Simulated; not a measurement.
**Run report: AlAs, single-point calculation**

AlAs (P6₃mc, 4 atoms in the cell), computed with DFT, PBE, all-electron LAPW, scalar-relativistic, no spin polarisation.

It belongs to a series of runs on one base structure; here: wurtzite relaxed under pressure, LAPW. Figures and captions count atoms from 1; the log counts them from 0 in places.

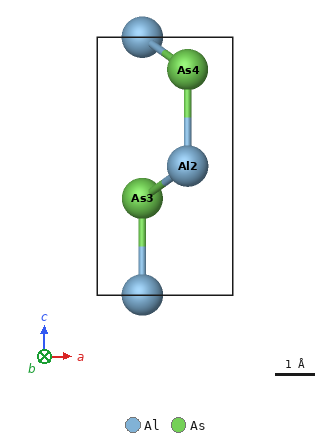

Figure 1. The structure as given in the input (ball-and-stick view of the cell of the calculation, along the b axis; atoms are numbered from 1 in the order of the input). Near neighbours in the crystal (not all of them lie inside the picture): Al has 4 As at 2.48 to 2.49 Å; As has 4 Al at 2.48 to 2.49 Å.

### Input file
```yaml
crystal:
  lattice:
    - [4.043272216, 0.0, 0.0]
    - [-2.021636108, 3.5015764534, 0.0]
    - [0.0, 0.0, 6.6450104116]
  atoms:
    - { symbol: Al, position: [0.3333333333, 0.6666666667, 0.00070375] }
    - { symbol: Al, position: [0.6666666667, 0.3333333333, 0.50070375] }
    - { symbol: As, position: [0.3333333333, 0.6666666667, 0.37529625] }
    - { symbol: As, position: [0.6666666667, 0.3333333333, 0.87529625] }
kpoints:
  mp_grid: { grid: [9, 9, 5] }
scf:
  occupations: { method: fermi_dirac, width: 0.05 }
hamiltonian:
  xc: pbe
  pseudopotentials: { kind: all_electron, lapw: { basis_error: 0.0005 } }
output:
  forces: true
  stress: true
  eigenvalues: true
  populations: true
```

Launch command:
```bash
dft run input.yaml --threads 1 --pin off --max-ram 3584MiB --backend cpu --events-out ev --progress --plain --runs-dir out
```

### Output
```
Al: projections on atomic orbitals take those of the free atom 1s2 2s2 2p6 3s2 3p1, of charge +0.00 (hamiltonian.pseudopotentials.projection_atoms)
As: projections on atomic orbitals take those of the free atom 1s2 2s2 2p6 3s2 3p6 3d10 4s2 4p3, of charge +0.00 (hamiltonian.pseudopotentials.projection_atoms)
LAPW: plane waves up to 8.459 Å⁻¹, error target 5.0e-4 eV per atom; small_component_spin mean_spin; Al in spheres of 1.155 Å, 11 of its electrons in bands, Dirac shells []; As in spheres of 1.324 Å, 23 of its electrons in bands, Dirac shells [] (how accurate: hamiltonian.pseudopotentials.lapw.basis_error, Limitations)
Engine: dft, x86_64-unknown-linux-gnu
Pseudopotentials: kind: all_electron
Pseudopotential: Al, LAPW, valence charge 11, lapw/all_electron/scalar/gaussian/Al, Koelling and Harmon's equation, gaussian nucleus
Pseudopotential: As, LAPW, valence charge 23, lapw/all_electron/scalar/gaussian/As, Koelling and Harmon's equation, gaussian nucleus
Functional definition: PBE
  parameter kappa = 0.804
  parameter beta = 0.06672455060314922
  exchange = pbe_x(kappa = kappa, mu = beta*pi^2/3)
  correlation = pbe_c(beta = beta)
Crystal: 4 atoms, lattice volume = 94.079 Å³
Basis set: ecut = 272.60959871049334 eV, 989 PW (Γ), exchange–correlation at level 2
Bands: 41, of which v1, the nominal top of the filled ones, is band 34 counted from 1 (33 counted from 0)
Symmetry: 12 space group operations
Space group: P63mc (ITA 186), of the structure as read, at distance tolerance 4.5e-5 Å
k-points: 36 of 405 (time reversal used)
Non-local potential: Al, projectors of the file, none
Non-local potential: As, projectors of the file, none
Initial density: superposition of atomic densities (chi_scale 0.1, normalization cell, long waves kept (reshape's long-wave potential 0.00 eV rms))
Initial wavefunctions: plane waves of lowest kinetic energy (no species holds an atomic orbital)
Functional: x = pbe(κ = 0.804, μ = 0.2195149727645171), c = pbe(β = 0.06672455060314922)
iter 1 solved again at ethr=2.53e-3 eV; its pass at ethr=1.00e-1 eV (dr2=1.72e0 eV) is discarded
SCF iter   1: F=—  HF=-136265.248146 eV  |F-HF|=—  |Δ(HF+E_count)|=         —  Δρ=3.47e-2  dr2=1.72e0  ethr=2.53e-3  ⟨swp⟩=2.0  Hψ=9660  notcnv=0
preconditioner: auto → Resta (q_TF=auto, 2.585 Å⁻¹)  ε∞=3.5  [insulator: Δε(μ)=1.995 eV  Ē_g=9.604 eV  σ=0.050 eV  W_gap=1.00  n_scr=22 (ndim 8)  ℏωp=15.3 eV  f_vac=0.032  D(μ)=0.00/eV (n_scr^D=0)  ε∞_Penn≈3.5]
SCF iter   2: F=—  HF=-136264.914085 eV  |F-HF|=—  |Δ(HF+E_count)|=   3.34e-1  Δρ=1.98e-2  dr2=5.53e-1  ethr=2.53e-3  ⟨swp⟩=2.0  Hψ=4476  notcnv=0
iter 3 solved again at ethr=6.38e-5 eV; its pass at ethr=8.14e-4 eV (dr2=4.34e-2 eV) is discarded
SCF iter   3: F=—  HF=-136264.829123 eV  |F-HF|=—  |Δ(HF+E_count)|=   8.50e-2  Δρ=4.90e-3  dr2=4.34e-2  ethr=6.38e-5  ⟨swp⟩=2.0  Hψ=7493  notcnv=0
SCF iter   4: F=—  HF=-136264.834278 eV  |F-HF|=—  |Δ(HF+E_count)|=         —  Δρ=1.07e-3  dr2=1.60e-3  ethr=6.38e-5  ⟨swp⟩=2.2  Hψ=4369  notcnv=0
the basis was enlarged: its passes take 843.7 KiB over the memory plan, 1 of 1 planned eigensolver slots
SCF iter   5: F=—  HF=-136264.832922 eV  |F-HF|=—  |Δ(HF+E_count)|=   1.36e-3  Δρ=5.87e-4  dr2=4.73e-4  ethr=2.35e-6  ⟨swp⟩=3.0  Hψ=4369  notcnv=0
SCF iter   6: F=—  HF=-136264.833238 eV  |F-HF|=—  |Δ(HF+E_count)|=   3.16e-4  Δρ=2.68e-4  dr2=9.39e-5  ethr=6.95e-7  ⟨swp⟩=3.0  Hψ=4444  notcnv=0
SCF iter   7: F=—  HF=-136264.833442 eV  |F-HF|=—  |Δ(HF+E_count)|=   2.04e-4  Δρ=5.83e-5  dr2=4.96e-6  ethr=1.38e-7  ⟨swp⟩=3.0  Hψ=4521  notcnv=0
SCF iter   8: F=—  HF=-136264.833457 eV  |F-HF|=—  |Δ(HF+E_count)|=   1.49e-5  Δρ=1.56e-5  dr2=3.43e-7  ethr=7.29e-9  ⟨swp⟩=3.0  Hψ=4506  notcnv=0
SCF iter   9: F=-136264.833458 eV  HF=-136264.833458 eV  |F-HF|=3.89e-8  |Δ(HF+E_count)|=   8.02e-7  Δρ=4.04e-6  dr2=1.92e-8  ethr=5.04e-10  ⟨swp⟩=3.0  Hψ=4503  notcnv=0
SCF 1 converged in 9 iterations: F = -136264.833458 eV  dr2 = 1.92e-8
SCF converged after 9 iterations
Free energy (F): -136264.833458 eV
Harris-Foulkes:  -136264.833458 eV  (|F-HF|=3.89e-8)
Internal energy: -136264.833458 eV  (E = F + TS)
E sigma→0 (E₀):  -136264.833458 eV
Fermi energy:    7.850469 eV
--- Per-component energies (eV) ---
  E_band       = -3737.923444
  E_kinetic    = 139036.884832
  E_xc         = -5578.377438
  E_electrostatic = -269723.340852  (all electrons and nuclei)
  E_smearing   = -0.000000  (= −TS)
  E_closure    = 0.000000  (closes the sum)
  E_atoms      = -136246.083673  (free atoms, spherical and without spin; not in F)
  Σ components = -136264.833458   (vs F -136264.833458, Δ=0.00e0)
  Basis errors (estimates in eV, not in F): energy 2.3e-4 per atom: plane waves 2.1e-4 (1.2e-4 summed), levels above the bands 5.0e-49, relativity 2.4e-8, radial functions 2.0e-5, core shells 3.7e-11; eigenvalues (radial functions only) 3.7e-7; not estimated: angular momenta, meshes, grids; target (lapw.basis_error) 5.0e-4; muffin-tin radii Al 1.155 Å, As 1.324 Å
--- Forces (eV/Å), atoms counted from 1 ---
  atom   1  Al     0.00000000     0.00000000     0.00139952
  atom   2  Al     0.00000000    -0.00000000     0.00139952
  atom   3  As     0.00000000    -0.00000000    -0.00141284
  atom   4  As     0.00000000     0.00000000    -0.00141284
  max |Σ_I F_I| component: 2.67e-5 eV/Å
--- Stress (GPa, compression-positive) ---
       -0.085625      -0.000000      -0.000000
       -0.000000      -0.085625      -0.000000
       -0.000000      -0.000000      -0.081724
  P = ⅓ Tr σ = -0.0843 GPa (-0.843 kbar)
--- Band table (eV; the first three rows and the last of 36) ---
  k-point 0: bands = ["-177.0273", "-177.0273", "-120.4011", "-120.4011", "-120.3978", "-120.3978", "-120.3978", "-120.3978", "-96.0155", "-96.0155", "-57.4809", "-57.4807", "-57.4791", "-57.4791", "-57.4791", "-57.4791", "-27.4504", "-27.4502", "-27.4483", "-27.4483", "-27.4479", "-27.4479", "-27.4397", "-27.4397", "-27.4392", "-27.4392", "-4.7457", "-3.4123", "1.5150", "6.0842", "6.0842", "6.9056", "7.0259", "7.0259", "8.7156", "8.8064", "10.9721", "10.9721", "11.3981", "12.5484", "12.5484"]
  k-point 1: bands = ["-177.0273", "-177.0273", "-120.4011", "-120.4011", "-120.3978", "-120.3978", "-120.3978", "-120.3978", "-96.0155", "-96.0155", "-57.4808", "-57.4807", "-57.4791", "-57.4791", "-57.4791", "-57.4791", "-27.4504", "-27.4502", "-27.4482", "-27.4482", "-27.4479", "-27.4479", "-27.4397", "-27.4397", "-27.4393", "-27.4393", "-4.6519", "-3.5941", "1.9072", "5.8616", "6.1584", "6.1584", "6.9152", "6.9152", "8.8446", "9.6165", "11.0629", "11.0629", "11.3353", "12.2952", "12.2952"]
  k-point 2: bands = ["-177.0273", "-177.0273", "-120.4011", "-120.4011", "-120.3978", "-120.3978", "-120.3978", "-120.3978", "-96.0155", "-96.0155", "-57.4808", "-57.4808", "-57.4791", "-57.4791", "-57.4791", "-57.4791", "-27.4503", "-27.4503", "-27.4481", "-27.4481", "-27.4480", "-27.4480", "-27.4395", "-27.4395", "-27.4394", "-27.4394", "-4.3837", "-3.9911", "2.9257", "4.3165", "6.3652", "6.3652", "6.6512", "6.6512", "9.2119", "9.7022", "11.3434", "11.3434", "11.7932", "11.7932", "12.2876"]
  k-point 35: bands = ["-177.0273", "-177.0273", "-120.4011", "-120.4011", "-120.3978", "-120.3978", "-120.3978", "-120.3978", "-96.0155", "-96.0155", "-57.4808", "-57.4808", "-57.4792", "-57.4792", "-57.4792", "-57.4792", "-27.4497", "-27.4497", "-27.4479", "-27.4479", "-27.4478", "-27.4476", "-27.4393", "-27.4393", "-27.4393", "-27.4392", "-3.0025", "-3.0025", "1.8004", "1.8004", "3.5150", "3.9614", "5.6121", "5.6121", "9.8982", "9.8982", "10.9107", "12.3514", "13.6173", "13.6173", "14.4548"]
--- Löwdin populations: 4 sites ---
  site symbol       q [e]
     0     Al     12.6777
     1     Al     12.6777
     2     As     33.2683
     3     As     33.2683
  spilling = 0.001174 (of n_electrons = 92.000000)
```

### File populations.tsv
```
# site	symbol	l	j	q
# orbitals = lowdin
# n_electrons = 92.000000
# spilling = 0.001174
# projection_atom_Al: 1s2 2s2 2p6 3s2 3p1
# projection_atom_As: 1s2 2s2 2p6 3s2 3p6 3d10 4s2 4p3
0	Al	0_1S	-	1.999877
0	Al	0_2S	-	1.988726
0	Al	0_3S	-	0.930679
0	Al	1_2P	-	5.996696
0	Al	1_3P	-	1.761737
1	Al	0_1S	-	1.999877
1	Al	0_2S	-	1.988726
1	Al	0_3S	-	0.930679
1	Al	1_2P	-	5.996696
1	Al	1_3P	-	1.761737
2	As	0_1S	-	1.999985
2	As	0_2S	-	1.999282
2	As	0_3S	-	1.984678
2	As	0_4S	-	1.452825
2	As	1_2P	-	5.999989
2	As	1_3P	-	5.996709
2	As	1_4P	-	3.837383
2	As	2_3D	-	9.997427
3	As	0_1S	-	1.999985
3	As	0_2S	-	1.999282
3	As	0_3S	-	1.984678
3	As	0_4S	-	1.452825
3	As	1_2P	-	5.999989
3	As	1_3P	-	5.996709
3	As	1_4P	-	3.837383
3	As	2_3D	-	9.997427
```

### Results in brief

```json
{"quantity": "outcome", "value": "converged"}
{"quantity": "space group (tolerance 0.01 Å)", "value": "P6₃mc (186)"}
{"quantity": "electrons in bands (core shells apart)", "value": "68"}
{"quantity": "free energy", "value": "−136264.8335 eV"}
{"quantity": "Fermi energy", "value": "7.850 eV"}
{"quantity": "pressure", "value": "−0.08 GPa"}
{"quantity": "largest force (length of the vector)", "value": "0.001 eV/Å"}
{"quantity": "hardware", "value": "1 thread of Intel Xeon (Sapphire Rapids), 64 GiB of memory available, shared host"}
{"quantity": "wall time", "value": "41 s"}
{"quantity": "peak memory", "value": "0.49 GiB"}
```
